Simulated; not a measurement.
# ZrSbH: one candidate of a structure search

Where does this trial cell of ZrSbH go when cell and atoms are let free?

Program: an electronic-structure code. Level of theory: DFT PBE, scalar-relativistic, plane waves, PAW. These are calculated values, not measurements.

## 1. Starting point

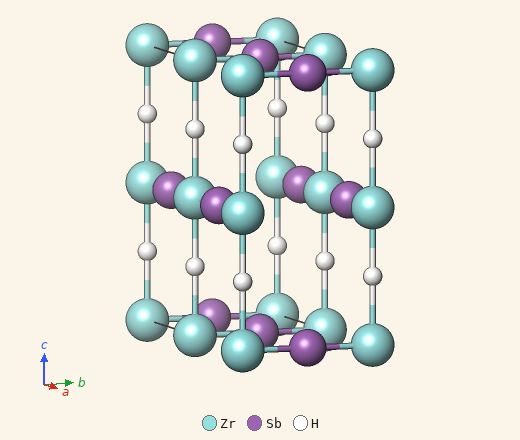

Start, viewed slightly off an axis; zirconium light teal, antimony purple, hydrogen white. 2×1×1 cells are drawn. Atoms on the faces are drawn again on the opposite ones.

As a file:

```cif
data_structure
_symmetry_space_group_name_H-M 'P 1'
_symmetry_Int_Tables_number 1
_cell_length_a 4.2793
_cell_length_b 4.2793
_cell_length_c 8.5587
_cell_angle_alpha 90.000
_cell_angle_beta 90.000
_cell_angle_gamma 90.000
_cell_volume 156.73
loop_
_atom_site_label
_atom_site_type_symbol
_atom_site_fract_x
_atom_site_fract_y
_atom_site_fract_z
_atom_site_occupancy
Zr1 Zr 0.00000 0.00000 0.00000 1
Zr2 Zr 0.00000 0.00000 0.50000 1
Sb1 Sb 0.50000 0.00000 0.50000 1
Sb2 Sb 0.00000 0.50000 0.00000 1
H1 H 0.00000 0.00000 0.25000 1
H2 H 0.00000 0.00000 0.75000 1
```

The cell is invented: ordered mixture with vacancies on the anion sites of rhenium trioxide (P4_2/mmc, No. 131). Its size is a rough estimate.

## 2. The guess as it stands, on a coarse mesh

input.yaml reads:

```yaml
crystal:
  lattice:
    - [4.2793301, 0.0, 0.0]
    - [0.0, 4.2793301, 0.0]
    - [0.0, 0.0, 8.5586602]
  atoms:
    - { symbol: Zr, position: [0.0, 0.0, 0.0] }
    - { symbol: Zr, position: [0.0, 0.0, 0.5] }
    - { symbol: Sb, position: [0.5, 0.0, 0.5] }
    - { symbol: Sb, position: [0.0, 0.5, 0.0] }
    - { symbol: H, position: [0.0, 0.0, 0.25] }
    - { symbol: H, position: [0.0, 0.0, 0.75] }
basis:
  ecutwfc: 420
kpoints:
  mp_grid: { grid: [4, 4, 2] }
hamiltonian:
  xc: pbe
scf:
  occupations: { method: gaussian, width: 0.1 }
  lower_state_search: "off"
output:
  forces: true
  stress: true
  eigenvalues: true
```

On the command line:

```
$ dft run input.yaml --threads 1 --pin off --max-ram 2048MiB --backend cpu --events-out ev --progress --plain --runs-dir out
```

What it wrote, shortened:

```text
[...]
SCF converged after 9 iterations
Free energy (F): -21350.549589 eV
[...]
E sigma→0 (E₀):  -21350.529266 eV
Entropy (-TS):   -0.040647 eV (-6.775 meV/atom)
Fermi energy:    6.784465 eV
[...]
--- Forces (eV/Å), atoms counted from 1 ---
  atom   1  Zr    -0.00000000    -0.00000000     0.00000000
  atom   2  Zr     0.00000000    -0.00000000     0.00000000
  atom   3  Sb     0.00000000     0.00000000     0.00000000
  atom   4  Sb     0.00000000     0.00000000     0.00000000
  atom   5  H     -0.00000000     0.00000000    -0.00000000
  atom   6  H     -0.00000000     0.00000000     0.00000000
[...]
--- Stress (GPa, compression-positive) ---
       68.392902       0.000000       0.000000
        0.000000      68.392902       0.000000
        0.000000       0.000000      -6.496456
  P = ⅓ Tr σ = 43.4298 GPa (434.298 kbar)
--- Band table (eV; the first three rows and the last of 12) ---
[...]
```

Wall time 4 s (1 thread of Arm Neoverse V2, shared host); peak memory 0.4 GiB.

Read-out: pressure 43.4 GPa, largest force 0.00 eV/Å, gap on this mesh none (metal). A guess like this is first relaxed loosely on the coarse mesh.

(Continued in part 2 of 3.)
